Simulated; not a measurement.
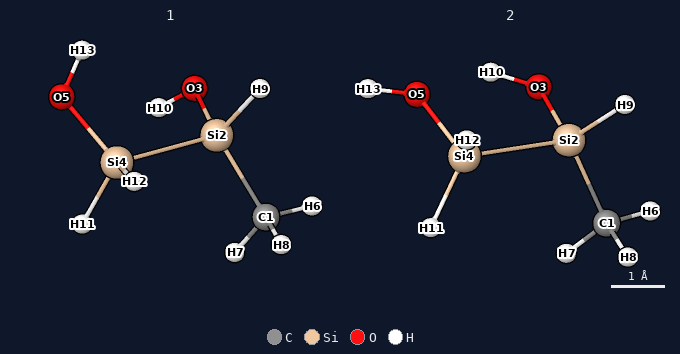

Two geometries of CH₈O₂Si₂ (coarse preliminary run), drawn at one scale. One is the start of a relaxation, the other its converged end. A ball-and-stick model, seen from a free direction.

Theory: RKS PBE-D4/def2-SVP. Set-up: force threshold 0.03 eV/Å; at most 200 steps.

### Which geometry has the lower energy?

Structure 2 is the relaxed one. The start comes from a force field. After 37 accepted moves (47 points after the start) the energy has fallen by 33.0 kJ/mol. Largest force component: 1.9 eV/Å at the start, 0.004 eV/Å at the end. The line search rejected the trial steps at points 9, 19, 22, 23, 28, 31, 37, 40 and more of the run, counted from 0. The forces were under the threshold at step 6 (counted from 0), but the run went on from there. H13 moves most after the best rigid fit: 1.45 Å. By element the largest moves are H 1.45 Å, O 0.80 Å, Si 0.27 Å, C 0.22 Å. Near-neighbour distances that change, for instance: Si4–O5 1.634 → 1.711 Å, C1–H6 1.059 → 1.110 Å, O3–H10 0.939 → 0.983 Å, Si2–Si4 2.330 → 2.366 Å. Bond angles that change, for instance: Si2–Si4–O5 111.1° → 95.6°, O3–Si2–Si4 110.2° → 99.7°, Si2–Si4–H11 108.6° → 115.3°. Among other motions, groups turn about Si4–O5 by about 135°, Si2–O3 by about 60°, Si2–Si4 by about 35°. The run took roughly 4 core-minutes on a shared host.

Hardware: 4 threads of Arm Neoverse V2. The machine was shared, and the program was a development build.
